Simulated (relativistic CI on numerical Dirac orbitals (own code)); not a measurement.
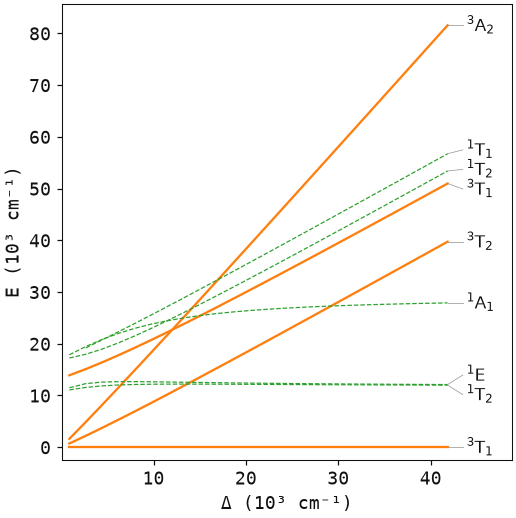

Energies of the terms of d² in an octahedral field as Δ is swept, with B = 890 cm⁻¹, C = 3,160 cm⁻¹. Parametric ligand-field model of a d shell (Racah B and C, crystal field, no spin-orbit coupling), computed by exact diagonalisation. Parity subscripts are left off.

> What does the diagram show?

The ground term is ³T₁ over the whole range. At Δ = 29,370 cm⁻¹ the lowest spin-allowed transitions from ³T₁ go to ³T₂ at 27,400 cm⁻¹ (364 nm), ³T₁ at 38,900 cm⁻¹ (257 nm) and ³A₂ at 56,800 cm⁻¹ (176 nm).
